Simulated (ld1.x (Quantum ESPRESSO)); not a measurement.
## Pseudopotential generation, with input and output: Pa

- system: protactinium (Pa, Z = 91), core [Xe] 4f14 5d10, reference valence 5f3 6s2 6p6 6d0 7s2 7p0, valence charge 13.
- method: TM potential, PBE, non-relativistic, made with ld1.x (Quantum ESPRESSO) 7.5

Input:
```
 &input
   title='Pa', zed=91., rel=0, dft='PBE', iswitch=3,
   config='[Rn] 5f3 6d0 7s2 7p0',
   nld=4, rlderiv=3.35, eminld=-4.0, emaxld=5.0, deld=0.02
 /
 &inputp
   pseudotype=2, tm=.true., lloc=0,
   nlcc=.true., new_core_ps=.true.,
   file_pseudopw='Pa.UPF', file_wfcaegen='ae.wfc', file_wfcncgen='nc.wfc', file_beta='beta', file_chi='chi'
 /
4
6P  2  1   6.00   0.00  2.50  2.50  0.0
6D  3  2   0.00   0.00  3.10  3.10  0.0
5F  4  3   3.00   0.00  1.90  1.90  0.0
6S  1  0   2.00   0.00  0.75  0.75  0.0
 &test
   configts(1)='5f3 6s2 6p6 6d0 7s2 7p0'
 /
```

Command:
```bash
ld1.x < Pa.in > Pa.out
```

Output:
```
     Program LD1 v.7.5
     --------------------------- All-electron run ----------------------------

     Pa

     atomic number is 91.00
     dft =PBE   lsd =0 sic =0 latt =0  beta=0.20 tr2=1.0E-14
     Exchange-correlation= PBE
                           (   1   4   3   4   0   0   0)
     mesh =1291 r(mesh) = 100.90107 a.u. xmin = -7.00 dx = 0.01250
     1 Ry =  13.60569312 eV

     n l     nl                  e(Ry)          e(Ha)          e(eV)
     1 0     1S 1( 2.00)     -7216.6800     -3608.3400    -98187.9333
     2 0     2S 1( 2.00)     -1247.9473      -623.9737    -16979.1882
     2 1     2P 1( 6.00)     -1206.8308      -603.4154    -16419.7695
     3 0     3S 1( 2.00)      -312.6666      -156.3333     -4254.0463
     3 1     3P 1( 6.00)      -292.6182      -146.3091     -3981.2735
     4 0     4S 1( 2.00)       -77.8412       -38.9206     -1059.0835
     4 1     4P 1( 6.00)       -68.6367       -34.3183      -933.8496
     3 2     3D 1(10.00)      -255.1726      -127.5863     -3471.8007
     5 0     5S 1( 2.00)       -16.5770        -8.2885      -225.5411
     5 1     5P 1( 6.00)       -13.0657        -6.5328      -177.7679
     4 2     4D 1(10.00)       -51.4950       -25.7475      -700.6253
     6 0     6S 1( 2.00)        -2.3787        -1.1894       -32.3639
     5 2     5D 1(10.00)        -6.9722        -3.4861       -94.8612
     4 3     4F 1(14.00)       -27.8005       -13.9003      -378.2455
     6 1     6P 1( 6.00)        -1.4380        -0.7190       -19.5654
     5 3     5F 1( 3.00)        -0.3675        -0.1837        -5.0000
     6 2     6D 1( 0.00)        -0.2066        -0.1033        -2.8113
     7 0     7S 1( 2.00)        -0.2305        -0.1153        -3.1362
     7 1     7P 1( 0.00)        -0.0988        -0.0494        -1.3449

     final scf error:  3.5E-15 reached in  41 iterations

     Etot =  -50022.580880 Ry,  -25011.290440 Ha, -680591.884668 eV

     Ekin =   50012.313711 Ry,   25006.156855 Ha,  680452.192720 eV
     Encl = -118698.126300 Ry,  -59349.063150 Ha,-1614970.280713 eV
     Eh   =   19518.648643 Ry,    9759.324321 Ha,  265564.743607 eV
     Exc  =    -855.416933 Ry,    -427.708466 Ha,  -11638.540281 eV

     normalization and overlap integrals

     s(1S/1S) =  1.000000  <r> =   0.0166  <r2> =    0.0004  r(max) =   0.0110
     s(2S/2S) =  1.000000  <r> =   0.0696  <r2> =    0.0057  r(max) =   0.0594
     s(2P/2P) =  1.000000  <r> =   0.0587  <r2> =    0.0042  r(max) =   0.0463
     s(3S/3S) =  1.000000  <r> =   0.1734  <r2> =    0.0342  r(max) =   0.1615
     s(3P/3P) =  1.000000  <r> =   0.1645  <r2> =    0.0313  r(max) =   0.1517
     s(4S/4S) =  1.000000  <r> =   0.3710  <r2> =    0.1548  r(max) =   0.3549
     s(4P/4P) =  1.000000  <r> =   0.3707  <r2> =    0.1556  r(max) =   0.3505
     s(3D/3D) =  1.000000  <r> =   0.1426  <r2> =    0.0237  r(max) =   0.1181
     s(5S/5S) =  1.000000  <r> =   0.7719  <r2> =    0.6648  r(max) =   0.7328
     s(5P/5P) =  1.000000  <r> =   0.8068  <r2> =    0.7297  r(max) =   0.7514
     s(4D/4D) =  1.000000  <r> =   0.3676  <r2> =    0.1552  r(max) =   0.3376
     s(6S/6S) =  1.000000  <r> =   1.7496  <r2> =    3.4189  r(max) =   1.5906
     s(5D/5D) =  1.000000  <r> =   0.9051  <r2> =    0.9296  r(max) =   0.8201
     s(4F/4F) =  1.000000  <r> =   0.3561  <r2> =    0.1482  r(max) =   0.2870
     s(6P/6P) =  1.000000  <r> =   1.9848  <r2> =    4.4357  r(max) =   1.7579
     s(5F/5F) =  1.000000  <r> =   1.4596  <r2> =    2.6681  r(max) =   1.0530
     s(6D/6D) =  1.000000  <r> =   3.3139  <r2> =   13.1813  r(max) =   2.4330
     s(7S/7S) =  1.000000  <r> =   4.9751  <r2> =   27.8697  r(max) =   4.3238
     s(7P/7P) =  1.000000  <r> =   6.4265  <r2> =   46.8971  r(max) =   5.4148

     ------------------------ End of All-electron run ------------------------

     --------------------- Generating NC pseudopotential ---------------------

      Generating local pot.: lloc=0, matching radius rcloc =   0.7500

      Computing core charge for nlcc:

       r > 1.22 : true rho core
      Core charge pseudized with two Bessel functions
      Integrated core pseudo-charge :  29.61

      Wfc   6P  rcut= 2.495  Using Troullier-Martins method

      Wfc   6D  rcut= 3.124  Using Troullier-Martins method

      Wfc   5F  rcut= 1.895  Using Troullier-Martins method

       Warning: n=1, l=0 expected 0 nodes, found 1
       Setting wfc to zero for this iteration
       (This warning will only be printed once per wavefunction)

     ------------------- End of pseudopotential generation -------------------

     --------------------------- All-electron run ----------------------------

     Pa

     atomic number is 91.00
     dft =PBE   lsd =0 sic =0 latt =0  beta=0.20 tr2=1.0E-14
     Exchange-correlation= PBE
                           (   1   4   3   4   0   0   0)
     mesh =1291 r(mesh) = 100.90107 a.u. xmin = -7.00 dx = 0.01250
     1 Ry =  13.60569312 eV

     n l     nl                  e(Ry)          e(Ha)          e(eV)
     1 0     1S 1( 2.00)     -7216.6800     -3608.3400    -98187.9333
     2 0     2S 1( 2.00)     -1247.9473      -623.9737    -16979.1882
     2 1     2P 1( 6.00)     -1206.8308      -603.4154    -16419.7695
     3 0     3S 1( 2.00)      -312.6666      -156.3333     -4254.0463
     3 1     3P 1( 6.00)      -292.6182      -146.3091     -3981.2735
     4 0     4S 1( 2.00)       -77.8412       -38.9206     -1059.0835
     4 1     4P 1( 6.00)       -68.6367       -34.3183      -933.8496
     3 2     3D 1(10.00)      -255.1726      -127.5863     -3471.8007
     5 0     5S 1( 2.00)       -16.5770        -8.2885      -225.5411
     5 1     5P 1( 6.00)       -13.0657        -6.5328      -177.7679
     4 2     4D 1(10.00)       -51.4950       -25.7475      -700.6253
     6 0     6S 1( 2.00)        -2.3787        -1.1894       -32.3639
     5 2     5D 1(10.00)        -6.9722        -3.4861       -94.8612
     4 3     4F 1(14.00)       -27.8005       -13.9003      -378.2455
     6 1     6P 1( 6.00)        -1.4380        -0.7190       -19.5654
     5 3     5F 1( 3.00)        -0.3675        -0.1837        -5.0000
     6 2     6D 1( 0.00)        -0.2066        -0.1033        -2.8113
     7 0     7S 1( 2.00)        -0.2305        -0.1153        -3.1362
     7 1     7P 1( 0.00)        -0.0988        -0.0494        -1.3449

     final scf error:  3.5E-15 reached in  41 iterations

     Etot =  -50022.580880 Ry,  -25011.290440 Ha, -680591.884668 eV

     Ekin =   50012.313711 Ry,   25006.156855 Ha,  680452.192720 eV
     Encl = -118698.126300 Ry,  -59349.063150 Ha,-1614970.280713 eV
     Eh   =   19518.648643 Ry,    9759.324321 Ha,  265564.743607 eV
     Exc  =    -855.416933 Ry,    -427.708466 Ha,  -11638.540281 eV

     normalization and overlap integrals

     s(1S/1S) =  1.000000  <r> =   0.0166  <r2> =    0.0004  r(max) =   0.0110
     s(2S/2S) =  1.000000  <r> =   0.0696  <r2> =    0.0057  r(max) =   0.0594
     s(2P/2P) =  1.000000  <r> =   0.0587  <r2> =    0.0042  r(max) =   0.0463
     s(3S/3S) =  1.000000  <r> =   0.1734  <r2> =    0.0342  r(max) =   0.1615
     s(3P/3P) =  1.000000  <r> =   0.1645  <r2> =    0.0313  r(max) =   0.1517
     s(4S/4S) =  1.000000  <r> =   0.3710  <r2> =    0.1548  r(max) =   0.3549
     s(4P/4P) =  1.000000  <r> =   0.3707  <r2> =    0.1556  r(max) =   0.3505
     s(3D/3D) =  1.000000  <r> =   0.1426  <r2> =    0.0237  r(max) =   0.1181
     s(5S/5S) =  1.000000  <r> =   0.7719  <r2> =    0.6648  r(max) =   0.7328
     s(5P/5P) =  1.000000  <r> =   0.8068  <r2> =    0.7297  r(max) =   0.7514
     s(4D/4D) =  1.000000  <r> =   0.3676  <r2> =    0.1552  r(max) =   0.3376
     s(6S/6S) =  1.000000  <r> =   1.7496  <r2> =    3.4189  r(max) =   1.5906
     s(5D/5D) =  1.000000  <r> =   0.9051  <r2> =    0.9296  r(max) =   0.8201
     s(4F/4F) =  1.000000  <r> =   0.3561  <r2> =    0.1482  r(max) =   0.2870
     s(6P/6P) =  1.000000  <r> =   1.9848  <r2> =    4.4357  r(max) =   1.7579
     s(5F/5F) =  1.000000  <r> =   1.4596  <r2> =    2.6681  r(max) =   1.0530
     s(6D/6D) =  1.000000  <r> =   3.3139  <r2> =   13.1813  r(max) =   2.4330
     s(7S/7S) =  1.000000  <r> =   4.9751  <r2> =   27.8697  r(max) =   4.3238
     s(7P/7P) =  1.000000  <r> =   6.4265  <r2> =   46.8971  r(max) =   5.4148

     ------------------------ End of All-electron run ------------------------

     Computing logarithmic derivative in   3.34648

       Warning: n=2, l=1 expected 0 nodes, found 1
       Setting wfc to zero for this iteration
       (This warning will only be printed once per wavefunction)

       Warning: n=2, l=0 expected 1 nodes, found 2
       Setting wfc to zero for this iteration
       (This warning will only be printed once per wavefunction)

       Warning: n=4, l=3 expected 0 nodes, found 3
       Setting wfc to zero for this iteration
       (This warning will only be printed once per wavefunction)

 %%%%%%%%%%%%%%%%%%%%%%%%%%%%%%%%%%%%%%%%%%%%%%%%%%%%%%%%%%%%%%%%%%%%%%%%%%%%%%
     Error in routine run_pseudo (1):
     Errors in PS-KS equation
 %%%%%%%%%%%%%%%%%%%%%%%%%%%%%%%%%%%%%%%%%%%%%%%%%%%%%%%%%%%%%%%%%%%%%%%%%%%%%%

     stopping ...
```

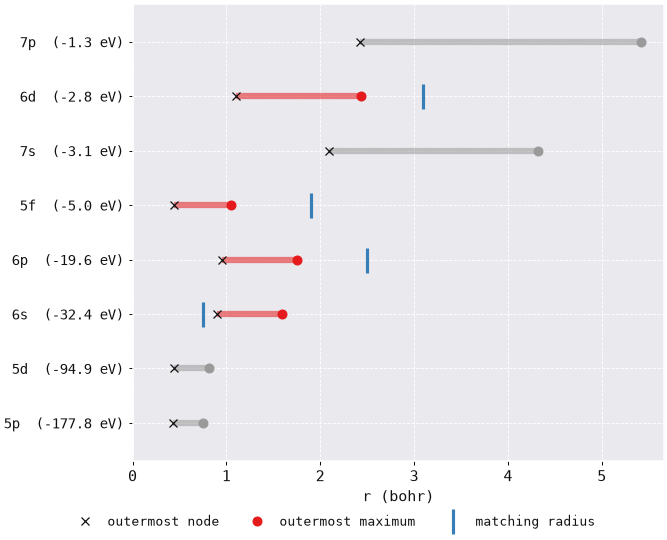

Figure 1. Outer shells of the all-electron reference atom: each bar runs from the outermost node (or the nucleus) to the outermost maximum of u(r); the tick is the radius chosen for the pseudo-wave. Shells without a tick have no pseudo-wave of their own. Levels, nodes and maxima are from ld1.x, non-relativistic.

- Radii against the shells: 6s: 0.75 bohr, inside the outermost node; 6p: 2.50 bohr, outside the maximum; 5f: 1.90 bohr, outside the maximum; 6d: 3.10 bohr, outside the maximum.

What the run reported:

- outcome: ended with an error
- hardware: 1 CPU thread, shared host

What went wrong:

The generator stopped with the message “run_pseudo: Errors in PS-KS equation”. In words: the pseudo-atom solver did not find the valence states with the expected number of nodes, which is the usual sign of a ghost state. The 6s radius (0.750 bohr) lies inside the outermost all-electron node (0.904 bohr).

Timing: the run behind this lasted 0.5 s of wall time on one thread (processor not recorded).
